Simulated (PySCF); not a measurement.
**C$_{6}$H$_{7}$O$_{3}$PS (SMILES COC(=O)c1ocpc1SC): density, localisation and related maps**

```xyz
18

C    -3.5881   -0.7419   -0.2846
O    -2.4977    0.1570   -0.1365
C    -1.2767   -0.3781   -0.0296
O    -1.0300   -1.5653   -0.0557
C    -0.2283    0.6179    0.1224
O    -0.4917    1.9339    0.1534
C     0.6229    2.6394    0.3014
P     2.0943    1.7666    0.4161
C     1.1092    0.2883    0.2472
S     1.6365   -1.3584    0.2294
C     3.4278   -1.0775    0.4355
H    -4.1717   -0.7432    0.6373
H    -4.2005   -0.3840   -1.1112
H    -3.2167   -1.7477   -0.4891
H     0.4909    3.7080    0.3354
H     3.6111   -0.5703    1.3789
H     3.8012   -0.4837   -0.3946
H     3.8986   -2.0548    0.4384
```

Geometry: GFN2-xTB.

Level of theory: PBE0/pcSseg-1, SCF density, gas phase, non-relativistic in PySCF 2.14.0.

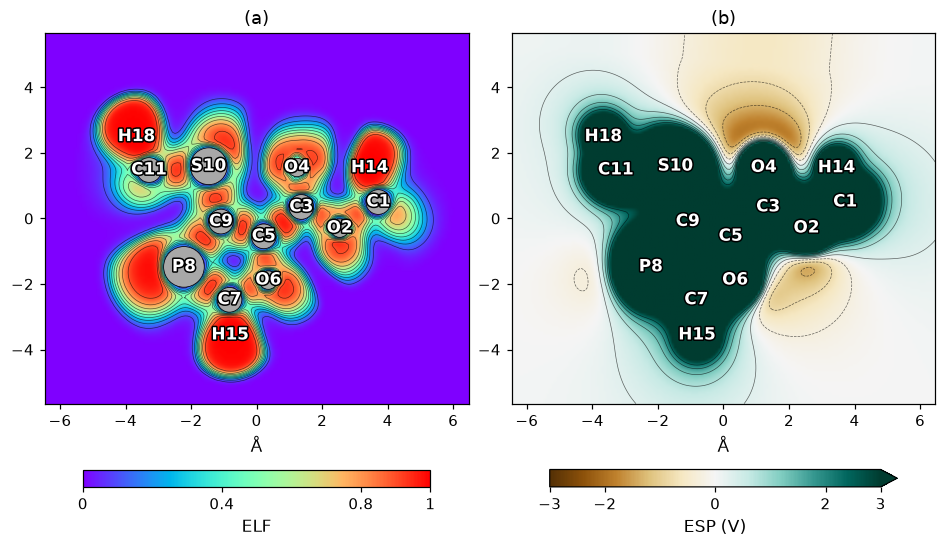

Figure 1. (a) electron localisation function; (b) molecular electrostatic potential on the plane of atoms C3, C5 and C9. Grey discs cover the atomic cores in the ELF map.

Question: Describe what can be read from this map.

Answer: Atoms in the plane: C, O, P, S and H.
C–O (1.21 Å): the ELF peaks at about 0.85 between the atoms; a multiple bond.
C–C (1.38 Å): the ELF peaks at about 0.95 between the atoms: a covalent bond.
C–P (1.71 Å): the ELF peaks at about 0.95 between the atoms (localised, covalent bonding).
C–S (1.73 Å): the ELF peaks at about 0.90 between the atoms (localised, covalent bonding).
C–H (1.08 Å): the ELF climbs to about 1 towards the hydrogen, as it does in any bond to H (a covalent bond by its length).
The ELF also peaks beside O6, P8, O2, O4 and S10, away from the bonds: lone-pair regions.
In this plane, outside the dense part of the molecule, the potential is most negative (−1.9 V) near O4.

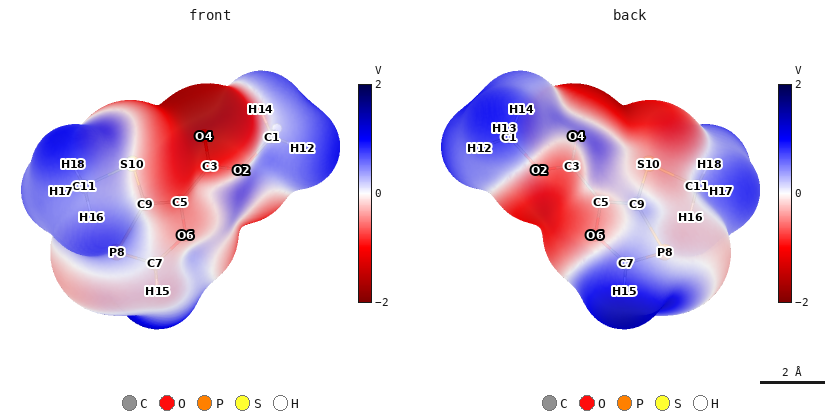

Figure 2. The molecular electrostatic potential painted on the density surface at 0.002 e/bohr³, seen from the front and from behind; red is negative and blue positive.

Question: Which sites attract a positive test charge, and which a negative one?

Answer: A positive charge is drawn to the negative regions and a negative charge to the positive ones. The most negative region (about −1.7 V) lies over O4, the most positive (about +1.4 V) over H15. O4 is a likely acceptor of a hydrogen bond.

Question: What dipole moment does the calculation give?

Answer: Its dipole moment is 1.35 D.

The PBE0/pcSseg-1 NMR shielding run behind this (18 atoms in its input) took 3.1 min of wall time on one thread (processor not recorded).
